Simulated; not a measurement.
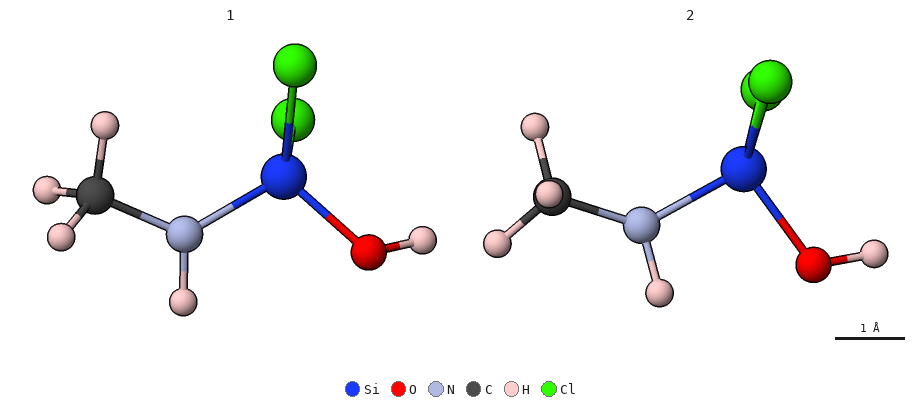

Two geometries of CH5Cl2NOSi, drawn at one scale. One is the start of a relaxation, the other its converged end. A ball-and-stick model, seen at a tilt.

These are results of UKS BLYP-D4/def2-SVP, not measurements. Set-up: collinear spin; force threshold 0.03 eV/Å; at most 50 steps.

Q: Which of the two is the end point?

A: Structure 1 is the relaxed one. The run was meant to prepare an end point of a later path (reaction) calculation, from a guessed geometry; whether the relaxed structure still is that end point isn't judged here. The largest move after the best rigid fit is that of an H atom, 0.97 Å. By element the largest moves are H 0.97 Å, Cl 0.52 Å, O 0.34 Å, N 0.27 Å, Si 0.11 Å, C 0.09 Å. Some distances before and after: O–Si 1.725 → 1.664 Å, Cl–Si 2.084 → 2.104 Å, N–Si 1.699 → 1.708 Å, C–N 1.459 → 1.463 Å. Among the angles between lasting bonds that change: Si–N–H 104.2° → 115.6°, O–Si–N 97.3° → 106.4°, N–Si–Cl 113.8° → 108.4°. The energy falls by 17.9 kJ/mol in 20 accepted moves (22 points after the start). Largest force component: 1.4 eV/Å at the start, 0.018 eV/Å at the end. The line search rejected the trial steps at points 13, 16 of the run, counted from 0.

Time and hardware: the BLYP-D4/def2-SVP relaxation behind this (11 atoms in its input) took 1.7 min on 4 threads of Arm Neoverse N1, with a peak memory of 0.22 GiB. Launch command: `dft run input.yaml --threads 4 --pin off --max-ram 5120MiB --backend cpu --events-out ev --progress --plain --runs-dir out`. The host was shared with other jobs. The program was a development build.
